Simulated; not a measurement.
# Run report: BH$_{4}$O$_{2}$F, geometry relaxation (part 1 of 2)

- system: BH$_{4}$O$_{2}$F
- method: RKS B3LYP-D4/6-31G*

The input holds or restrains some coordinates. It belongs to a series of runs on one base structure; here: pulled along the bonds that form and break, towards end B. Figures and captions count atoms from 1; the log counts them from 0 in places.

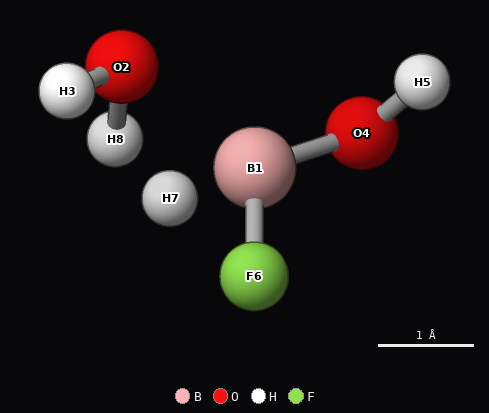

The starting structure (ball-and-stick view, seen at a tilt; atoms are numbered from 1 in the order of the input).

Key numbers

| quantity | value |
| --- | --- |
| outcome | converged under the restraints of the input |
| total energy | −7554.9441 eV |
| mean-field energy | −7554.8108 eV |
| largest force (length of the vector) at the end, held atoms and coordinates included | 0.929 eV/Å |
| hardware | 1 thread of Intel Xeon @ 2.50GHz (Skylake/Cascade Lake), 32 GiB of memory available, shared host |
| wall time | 24 s |
| peak memory | 0.16 GiB |

Input file
```yaml
crystal:
  periodic: [false, false, false]
  atoms:
    - { symbol: B, position_ang: [0.0, 0.0, 0.0] }
    - { symbol: O, position_ang: [0.0, 0.0, 1.76] }
    - { symbol: H, position_ang: [-0.9095, -0.2814, 2.0971] }
    - { symbol: O, position_ang: [1.2211, 0.0, -0.705] }
    - { symbol: H, position_ang: [1.5209, -0.9519, -0.8599] }
    - { symbol: F, position_ang: [-1.1431, 0.0, -0.66] }
    - { symbol: H, position_ang: [0.0668, 1.4124, 0.4698] }
    - { symbol: H, position_ang: [0.0544, 1.1498, 1.3187] }
basis:
  gaussian: { orbitals: "6-31G*" }
hamiltonian:
  xc: b3lyp
  dispersion: d4
relax:
  f_tol: 0.15
  max_steps: 25
  restrain:
    - { distance: [0, 6], at: 1.19, k: 30.0 }
    - { distance: [7, 1], at: 1.01, k: 30.0 }
    - { distance: [0, 1], at: 2.61, k: 30.0 }
    - { distance: [7, 6], at: 1.86, k: 30.0 }
output:
  orbitals: {}
```

Command:
```bash
dft run input.yaml --threads 1 --pin off --max-ram 2048MiB --backend cpu --events-out ev --progress --plain --runs-dir out
```

Log
```
The last accepted step is kept in [file] (removed where the run ends without a failure and the disk answers)
Engine: dft, x86_64-unknown-linux-gnu
Functional definition: B3LYP
  parameter a0 = 0.2
  parameter ax = 0.72
  parameter ac = 0.81
  exchange = (1 - a0 - ax)*slater_x + ax*b88_x + a0*exact_x
  correlation = (1 - ac)*vwn_rpa_c + ac*lyp_c
709 factors; integrals over basis functions are off by at most 6.6e-4 eV
mean field evaluation 1: about -7545.1288 eV, gradient 6.5e1 eV
mean field evaluation 2: about -7532.3972 eV, gradient 1.1e2 eV
mean field evaluation 4: about -7552.0791 eV, gradient 4.6e0 eV
mean field evaluation 8: about -7552.1300 eV, gradient 8.5e-2 eV
mean field -7552.13006239 eV, -277.5356607751 hartree, gradient 5.3e-5 eV, S^2 0.000000; 0 other end points of the search recorded, 0 dependent functions left out
the calculation of the forces begins
reference -7552.13022726 eV, -277.5356668342 hartree; 17, 17 occupied and 51, 51 virtual orbitals, 709 factors
relax step   1: F+E_penalty+E_count = -7552.27783333 eV  Δ(F+E_penalty+E_count) = +0.000e0 eV  max|allowed force component| = 3.885e0 eV/Å  E_restraint = 27.08387916 eV  max|allowed force component, restraints' pulls added| = 3.214e1 eV/Å  Δτ_max = 0.0000 Å  (24 SCF iters, accepted)
  distance B 0 - H 6 = 1.4900 Å
  distance H 7 - O 1 = 1.2328 Å
  distance B 0 - O 1 = 1.7600 Å
  distance H 7 - H 6 = 0.8887 Å
these checks for a lower state are left out or cut short: starts, cluster_reference, orbital_swaps, neighbouring_geometries, increment
709 factors; integrals over basis functions are off by at most 5.4e-4 eV
mean field evaluation 16: about -7552.6977 eV, gradient 1.2e0 eV
mean field -7552.72080398 eV, -277.5573701283 hartree, gradient 8.6e-5 eV, S^2 0.000000; 0 other end points of the search recorded, 0 dependent functions left out
the calculation of the forces begins
reference -7552.72097201 eV, -277.5573763031 hartree; 17, 17 occupied and 51, 51 virtual orbitals, 709 factors
relax step   2: F+E_penalty+E_count = -7552.86881496 eV  Δ(F+E_penalty+E_count) = -5.910e-1 eV  max|allowed force component| = 5.341e0 eV/Å  E_restraint = 11.77237338 eV  max|allowed force component, restraints' pulls added| = 1.979e1 eV/Å  Δτ_max = 0.1950 Å  (30 SCF iters, accepted)
  distance B 0 - H 6 = 1.3791 Å
  distance H 7 - O 1 = 1.1580 Å
  distance B 0 - O 1 = 2.0086 Å
  distance H 7 - H 6 = 1.2555 Å
these checks for a lower state are left out or cut short: starts, cluster_reference, orbital_swaps, neighbouring_geometries, increment
709 factors; integrals over basis functions are off by at most 3.9e-4 eV
mean field -7553.92016720 eV, -277.6014459136 hartree, gradient 9.4e-6 eV, S^2 0.000000; 0 other end points of the search recorded, 0 dependent functions left out
the calculation of the forces begins
reference -7553.92033717 eV, -277.6014521598 hartree; 17, 17 occupied and 51, 51 virtual orbitals, 709 factors
relax step   3: F+E_penalty+E_count = -7554.05994050 eV  Δ(F+E_penalty+E_count) = -1.191e0 eV  max|allowed force component| = 4.161e0 eV/Å  E_restraint = 2.88693847 eV  max|allowed force component, restraints' pulls added| = 9.587e0 eV/Å  Δτ_max = 0.1948 Å  (31 SCF iters, accepted)
  distance B 0 - H 6 = 1.2427 Å
  distance H 7 - O 1 = 1.0282 Å
  distance B 0 - O 1 = 2.2806 Å
  distance H 7 - H 6 = 1.5756 Å
these checks for a lower state are left out or cut short: starts, cluster_reference, orbital_swaps, neighbouring_geometries, increment
709 factors; integrals over basis functions are off by at most 3.3e-4 eV
mean field evaluation 32: about -7554.5354 eV, gradient 7.8e-2 eV
mean field -7554.53536652 eV, -277.6240540715 hartree, gradient 8.4e-6 eV, S^2 0.000000; 0 other end points of the search recorded, 0 dependent functions left out
the calculation of the forces begins
reference -7554.53553911 eV, -277.6240604141 hartree; 17, 17 occupied and 51, 51 virtual orbitals, 709 factors
relax step   4: F+E_penalty+E_count = -7554.67016476 eV  Δ(F+E_penalty+E_count) = -6.102e-1 eV  max|allowed force component| = 8.500e-1 eV/Å  E_restraint = 0.16376252 eV  max|allowed force component, restraints' pulls added| = 2.745e0 eV/Å  Δτ_max = 0.1924 Å  (32 SCF iters, accepted)
  distance B 0 - H 6 = 1.1760 Å
  distance H 7 - O 1 = 0.9659 Å
  distance B 0 - O 1 = 2.5362 Å
  distance H 7 - H 6 = 1.8023 Å
these checks for a lower state are left out or cut short: starts, cluster_reference, orbital_swaps, neighbouring_geometries, increment
709 factors; integrals over basis functions are off by at most 3.5e-4 eV
mean field -7554.65353357 eV, -277.6283966307 hartree, gradient 9.3e-6 eV, S^2 0.000000; 0 other end points of the search recorded, 0 dependent functions left out
the calculation of the forces begins
reference -7554.65370753 eV, -277.6284030235 hartree; 17, 17 occupied and 51, 51 virtual orbitals, 709 factors
relax step   5: F+E_penalty+E_count = -7554.78998280 eV  Δ(F+E_penalty+E_count) = -1.198e-1 eV  max|allowed force component| = 1.327e0 eV/Å  E_restraint = 0.02431074 eV  max|allowed force component, restraints' pulls added| = 1.674e0 eV/Å  Δτ_max = 0.1944 Å  (32 SCF iters, accepted)
  distance B 0 - H 6 = 1.2113 Å
  distance H 7 - O 1 = 0.9832 Å
  distance B 0 - O 1 = 2.6162 Å
  distance H 7 - H 6 = 1.8802 Å
these checks for a lower state are left out or cut short: starts, cluster_reference, orbital_swaps, neighbouring_geometries, increment
709 factors; integrals over basis functions are off by at most 3.7e-4 eV
mean field -7554.69427574 eV, -277.6298938778 hartree, gradient 1.1e-5 eV, S^2 0.000000; 0 other end points of the search recorded, 0 dependent functions left out
the calculation of the forces begins
reference -7554.69444717 eV, -277.6299001777 hartree; 17, 17 occupied and 51, 51 virtual orbitals, 709 factors
relax step   6: F+E_penalty+E_count = -7554.82668771 eV  Δ(F+E_penalty+E_count) = -3.670e-2 eV  max|allowed force component| = 1.359e0 eV/Å  E_restraint = 0.01640798 eV  max|allowed force component, restraints' pulls added| = 1.359e0 eV/Å  Δτ_max = 0.1922 Å  (27 SCF iters, accepted)
  distance B 0 - H 6 = 1.2060 Å
  distance H 7 - O 1 = 0.9901 Å
  distance B 0 - O 1 = 2.6255 Å
  distance H 7 - H 6 = 1.8743 Å
these checks for a lower state are left out or cut short: starts, cluster_reference, orbital_swaps, neighbouring_geometries, increment
709 factors; integrals over basis functions are off by at most 3.6e-4 eV
mean field -7554.77141082 eV, -277.6327285395 hartree, gradient 1.1e-5 eV, S^2 0.000000; 0 other end points of the search recorded, 0 dependent functions left out
the calculation of the forces begins
reference -7554.77158151 eV, -277.6327348123 hartree; 17, 17 occupied and 51, 51 virtual orbitals, 709 factors
relax step   7: F+E_penalty+E_count = -7554.90487864 eV  Δ(F+E_penalty+E_count) = -7.819e-2 eV  max|allowed force component| = 8.681e-1 eV/Å  E_restraint = 0.01261137 eV  max|allowed force component, restraints' pulls added| = 8.941e-1 eV/Å  Δτ_max = 0.0978 Å  (27 SCF iters, accepted)
  distance B 0 - H 6 = 1.2009 Å
  distance H 7 - O 1 = 0.9879 Å
  distance B 0 - O 1 = 2.6184 Å
  distance H 7 - H 6 = 1.8727 Å
these checks for a lower state are left out or cut short: starts, cluster_reference, orbital_swaps, neighbouring_geometries, increment
709 factors; integrals over basis functions are off by at most 3.5e-4 eV
mean field evaluation 64: about -7554.7982 eV, gradient 8.2e-6 eV
mean field -7554.79821601 eV, -277.6337136122 hartree, gradient 8.1e-6 eV, S^2 0.000000; 0 other end points of the search recorded, 0 dependent functions left out
the calculation of the forces begins
reference -7554.79838766 eV, -277.6337199203 hartree; 17, 17 occupied and 51, 51 virtual orbitals, 709 factors
relax step   8: F+E_penalty+E_count = -7554.93189702 eV  Δ(F+E_penalty+E_count) = -2.702e-2 eV  max|allowed force component| = 7.219e-1 eV/Å  E_restraint = 0.01013074 eV  max|allowed force component, restraints' pulls added| = 4.713e-1 eV/Å  Δτ_max = 0.1735 Å  (26 SCF iters, accepted)
  distance B 0 - H 6 = 1.1896 Å
  distance H 7 - O 1 = 0.9866 Å
  distance B 0 - O 1 = 2.6114 Å
  distance H 7 - H 6 = 1.8711 Å
these checks for a lower state are left out or cut short: starts, cluster_reference, orbital_swaps, neighbouring_geometries, increment
709 factors; integrals over basis functions are off by at most 3.6e-4 eV
mean field -7554.81066702 eV, -277.6341711783 hartree, gradient 1.9e-5 eV, S^2 0.000000; 0 other end points of the search recorded, 0 dependent functions left out
the calculation of the forces begins
reference -7554.81083750 eV, -277.6341774435 hartree; 17, 17 occupied and 51, 51 virtual orbitals, 709 factors
relax step   9: F+E_penalty+E_count = -7554.94396474 eV  Δ(F+E_penalty+E_count) = -1.207e-2 eV  max|allowed force component| = 7.669e-1 eV/Å  E_restraint = 0.00896819 eV  max|allowed force component, restraints' pulls added| = 1.168e-1 eV/Å  Δτ_max = 0.0947 Å  (26 SCF iters, accepted)
```

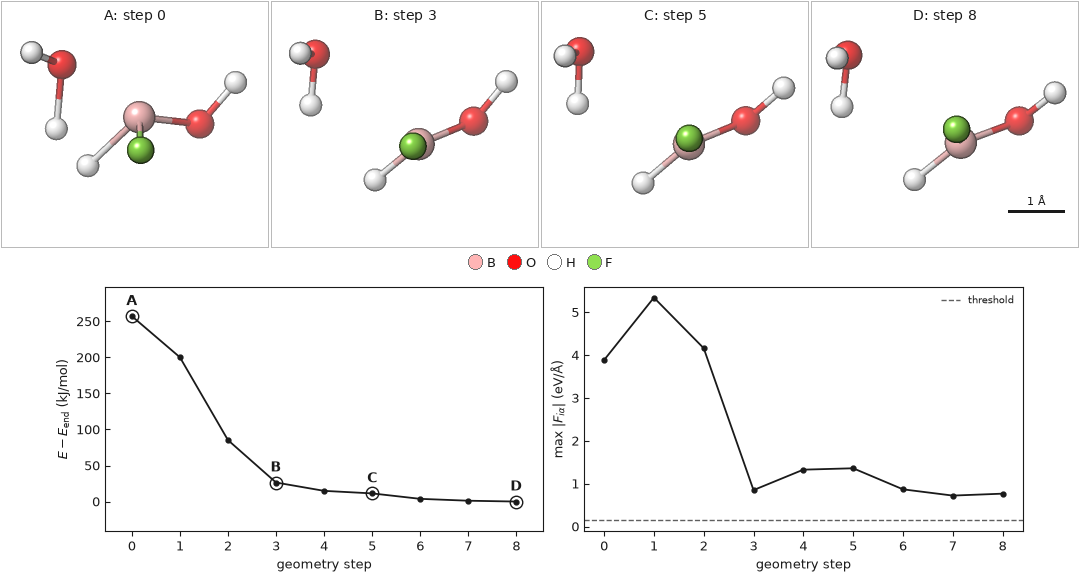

Frames of the restrained relaxation (ball-and-stick view, seen at a tilt) above the curves, on which the letters mark them (the first geometry is step 0 here and step 1 in the log).

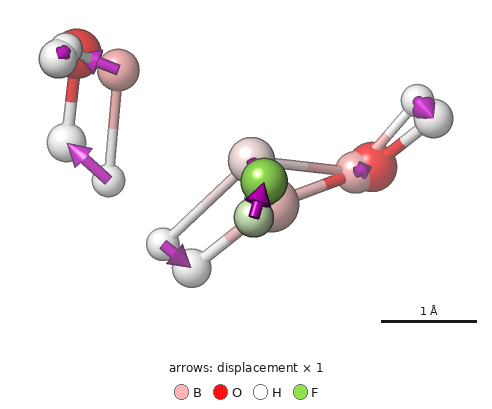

Start (faint) and end (solid) with the displacements as pink arrows, at true length (ball-and-stick view, seen at a tilt). The two geometries are laid on each other by the best rigid fit. The largest move after the best rigid fit is that of H8, 0.60 Å. Largest moves by element: H 0.60 Å, B 0.55 Å, O 0.47 Å, F 0.40 Å. Among the contacts that change: B1–H7 1.490 → 1.192 Å, O2–H8 1.233 → 0.987 Å, B1–O4 1.410 → 1.351 Å, O2–H3 1.010 → 0.971 Å. Among the angles that change: O4–B1–H7 96.8° → 118.7°, F6–B1–H7 101.3° → 119.2°, H3–O2–H8 114.8° → 103.0°. The energy falls by 257.2 kJ/mol in 8 geometry steps. The largest force component goes from 3.9 to 0.77 eV/Å. (Atoms are counted from 1 in the order of the input.)
